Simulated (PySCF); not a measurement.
**C$_{4}$H$_{13}$NOSi$_{3}$: density, localisation and related maps**

Input

```
{"job": {"kind": "nmr", "xc": "PBE0", "basis": "pcSseg-1"}, "charge": 0, "multiplicity": 1}
C     -2.589036     0.942533     2.640350
C     -2.203882     0.314296     1.689188
Si    -1.601685    -0.588934     0.173690
N     -2.815035    -0.745726    -1.056062
Si     0.247688     0.446826    -0.795719
C      0.598455     2.107365     0.075035
O     -0.144326     0.965719    -2.310123
Si     2.194140    -0.823352    -0.905114
C      2.509941    -1.624622     0.788226
H     -2.925375     1.479703     3.481401
H     -1.412965    -1.980701     0.617623
H     -3.065810     0.074878    -1.584559
H     -3.649024    -1.274123    -0.852613
H     -0.275381     2.752535     0.083474
H      0.896219     1.946504     1.107202
H      1.398490     2.648532    -0.421359
H     -0.438003     0.364727    -2.987379
H      2.115789    -1.919269    -1.893354
H      3.423412    -0.097841    -1.274638
H      3.391030    -2.258071     0.769566
H      2.664946    -0.872452     1.556558
H      1.670001    -2.239926     1.097758
```

Launched as:

```sh
OMP_NUM_THREADS=1 python probes_run.py task.json out
```

Geometry: GFN2-xTB.

Computed with PBE0/pcSseg-1, SCF density, gas phase, non-relativistic in PySCF 2.14.0.

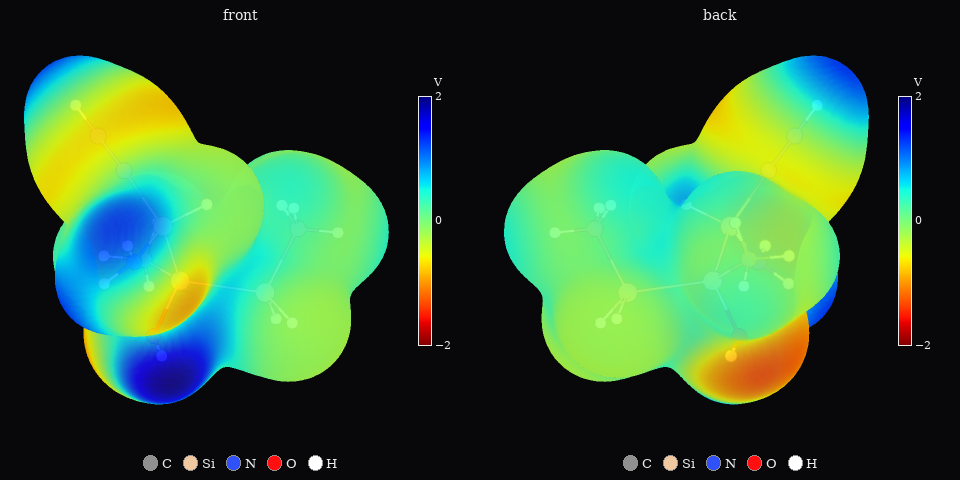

Figure 1. The electrostatic potential painted on the density surface at 0.001 e/bohr³, seen from the front and from behind; the colour scale runs from red (negative) to blue (positive).

> Describe the electrostatic potential map.

The most negative region (about −1.2 V) lies over O7, the most positive (about +1.8 V) over H17. O7 is a likely acceptor of a hydrogen bond.

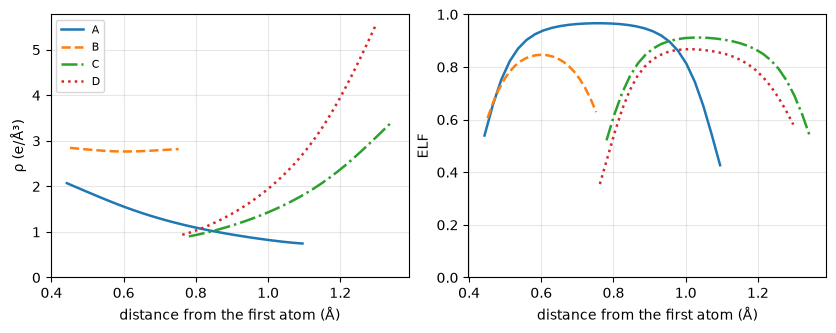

Figure 2. Electron density and ELF along straight lines between neighbouring atoms. The curves leave out the atomic cores.

> Which curve belongs to which contact (C–C, C–Si, Si–N and Si–O)? The first atom named is at distance zero.

Curve A: C–Si (1.86 Å): ρ is about 0.9 e/Å³ halfway; the ELF peaks at about 0.95 between the atoms: localised, covalent bonding. Curve B: C–C (1.20 Å): ρ is about 2.8 e/Å³ halfway; the ELF peaks at about 0.85 between the atoms: a multiple bond. Curve C: Si–N (1.73 Å): ρ is about 1.1 e/Å³ halfway; the ELF peaks at about 0.90 between the atoms, as expected for a polar covalent bond. Curve D: Si–O (1.65 Å): ρ is about 1.1 e/Å³ halfway; the ELF peaks at about 0.85 between the atoms, as expected for a polar covalent bond.

Run time: the PBE0/pcSseg-1 NMR shielding run behind this (22 atoms in its input) took 1.9 min on one thread of Arm Neoverse N1, with a peak memory of 1.1 GiB. The host was shared, so the time is rough.
